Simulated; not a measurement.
# 1T-PtS₂ monolayer: electron bands

1T-PtS₂ monolayer; a = 3.541 Å in the plane. The plot shows bands calculated with the PBE functional (a plane-wave cutoff of 420 eV and 18 × 18 × 1 k-points). Zero is the top of the valence band.

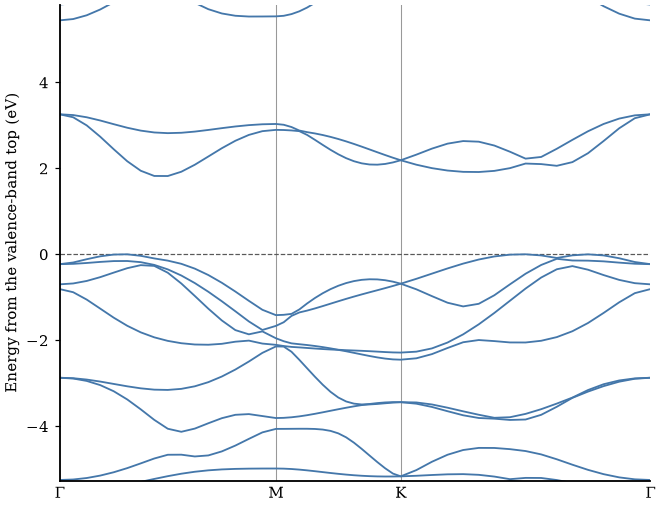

On the lines shown, the highest filled state is between Γ and K (about 50 % of the way from Γ), the lowest empty one between M and Γ (about 50 % of the way from M). The gap between them is 1.82 eV and indirect; the smallest vertical gap is 1.92 eV, between Γ and M (about 44 % of the way from Γ). PBE as a rule gives too small a gap, so the measured one is probably larger. Spin–orbit coupling is left out.

| point | highest filled (eV) | lowest empty (eV) | difference (eV) |
| --- | --- | --- | --- |
| Γ | −0.23 | 3.26 | 3.49 |
| M | −1.42 | 2.89 | 4.31 |
| K | −0.68 | 2.19 | 2.87 |

The run (SCF, bands and DOS, PBE-D3(BJ), PtS2, 3 atoms, k-mesh 18×18×1, cutoff 420 eV) took 25 s on 2 threads of Arm Neoverse V2, shared host.
